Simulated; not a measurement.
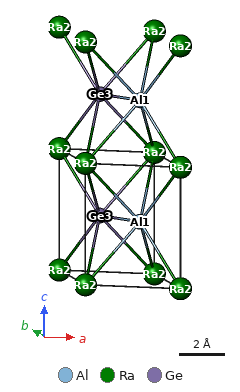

Starting structure of a crystal of RaAlGe (built on the BaAlGe-type type) (coarse preliminary run). The picture is a ball-and-stick view of the cell of the calculation, repeated 1 × 1 × 2 with one cell outlined, seen slightly off an axis.

Case: volume 30.417 Å^3/atom.

The calculation used DFT PBEsol, scalar-relativistic, plane waves, PAW.

Input
```yaml
crystal:
  lattice:
    - [4.3827937865, 0.0, 0.0]
    - [-2.1913968933, 3.7956107587, 0.0]
    - [0.0, 0.0, 5.4853997842]
  atoms:
    - { symbol: Al, position: [0.6666666667, 0.3333333333, 0.5] }
    - { symbol: Ra, position: [0.0, 0.0, 0.0] }
    - { symbol: Ge, position: [0.3333333333, 0.6666666667, 0.5] }
basis:
  ecutwfc: 600
  ecutrho_ratio: 5
kpoints:
  mp_grid: { grid: [6, 6, 4] }
hamiltonian:
  xc: pbesol
scf:
  occupations: { method: gaussian, width: 0.05 }
output:
  forces: true
  stress: true
  eigenvalues: true
relax:
  f_tol: 0.04
  max_steps: 40
  cell: { stress_tol: 0.4, fix: [volume] }
```

Q: Where does the relaxation end?

A: Over 1 accepted move (2 points after the start) the energy falls by 0.5 meV per atom. All forces vanish by symmetry, so only the cell relaxes. The pressure goes from −1.61 to −1.67 GPa. The SCF was repeated once at an unchanged geometry on a basis and grid sized afresh for the cell, which shifted the energy by less than 0.05 meV per atom at most. The atoms keep their places relative to the cell (all moves are under 0.005 Å). The drawn cell changes at constant volume: a = b 4.383 → 4.395 Å (+0.3 %), c 5.485 → 5.456 Å (−0.5 %). Among the contacts that change: Al1–Ge3 2.530 → 2.537 Å, Al1–Ra2 3.732 → 3.725 Å, Ra2–Ge3 3.732 → 3.725 Å. The space group stays P-6m2 (No. 187).

The structure at the end:

```
CELL_PARAMETERS angstrom
4.39467 0.00000 0.00000
-2.19734 3.80590 0.00000
0.00000 0.00000 5.45579
ATOMIC_POSITIONS crystal
Al 0.66667 0.33333 0.50000
Ra 0.00000 0.00000 0.00000
Ge 0.33333 0.66667 0.50000
```

Run time: the PBEsol fixed-volume relaxation behind this (3 atoms in its input) took 9.7 s on 4 threads (processor not recorded). The program was a development build.
